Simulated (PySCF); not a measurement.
**BF3···C2H6S: density, localisation and related maps**

Input

```
{"job": {"kind": "uv", "xc": "CAM-B3LYP", "basis": "def2-SVPD", "ip": false, "nstates": 10}, "charge": 0, "multiplicity": 1}
B      0.507455     0.648191    -1.590974
S      0.407510     0.640869     0.570603
C      0.939966    -1.056023     0.847809
C     -1.376212     0.493984     0.757919
H      0.415689    -1.722700     0.149956
H      0.762133    -1.345936     1.891763
H      2.016970    -1.079441     0.634584
H     -1.757285    -0.263640     0.059793
H     -1.631066     0.245665     1.796726
H     -1.796360     1.474430     0.497368
F      1.837369     0.559164    -1.800892
F     -0.090372     1.819299    -1.892971
F     -0.205157    -0.465952    -1.899494
```

Launched as:

```sh
OMP_NUM_THREADS=1 python probes_run.py task.json out
```

Geometry: PBE0-D3(BJ)/def2-SVP.

Theory: CAM-B3LYP/def2-SVPD, SCF density, gas phase (PySCF).

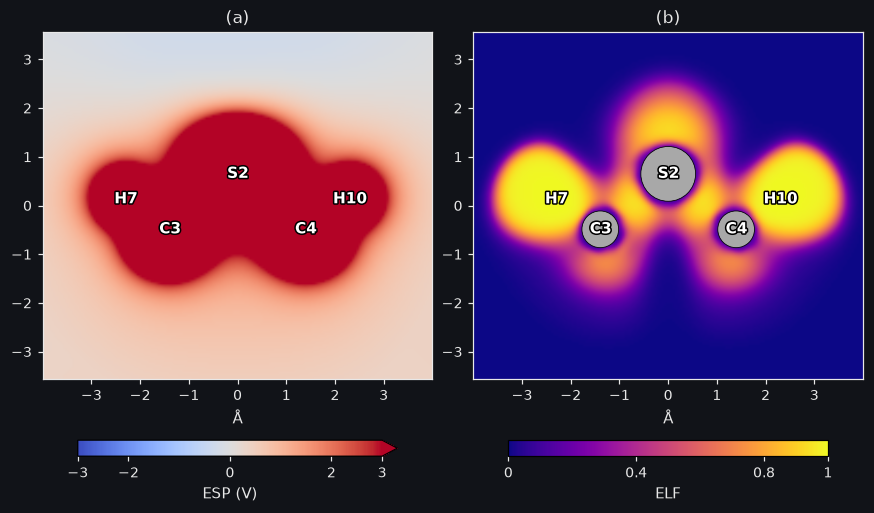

Figure 1. (a) electrostatic potential; (b) ELF on the plane of atoms C3, S2 and C4. Grey discs cover the atomic cores in the ELF map.

Question: Read the bonding off the picture.

Answer:
- The section cuts through S, C and H sites.
- C–S (1.80 Å): the ELF peaks at about 0.95 between the atoms; a shared electron pair.
- C–H (1.10 Å): the ELF climbs to about 1 towards the hydrogen, as it does in any bond to H; an ordinary covalent bond to hydrogen.
- The ELF also peaks beside S2, away from the bonds: lone-pair regions.
- The potential has no marked negative region in this plane.

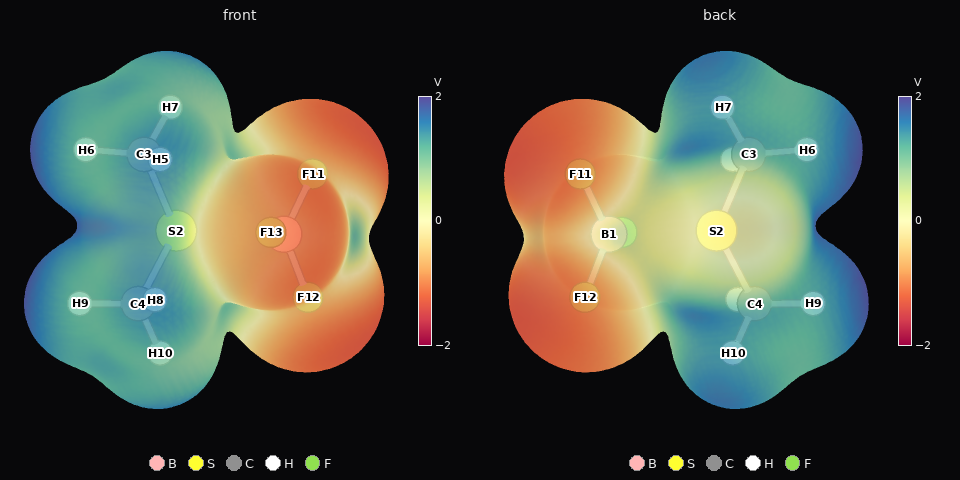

Figure 2. The molecular electrostatic potential painted on the density surface at 0.004 e/bohr³, seen from the front and from behind; the colour scale runs from red (negative) to blue (positive).

Question: Where is the surface potential most negative and most positive?

Answer: The most negative region (about −1.3 V) lies over F11 and F12, the most positive (about +1.9 V) over H6 and H9.

Question: How polar is the complex by this calculation?

Answer: Its dipole moment is 5.05 D.

The TDDFT CAM-B3LYP/def2-SVPD run behind this (13 atoms in its input) took 58 s on one thread of Arm Neoverse V1, with a peak memory of 0.95 GiB. The host was shared with other jobs, which can slow a run.
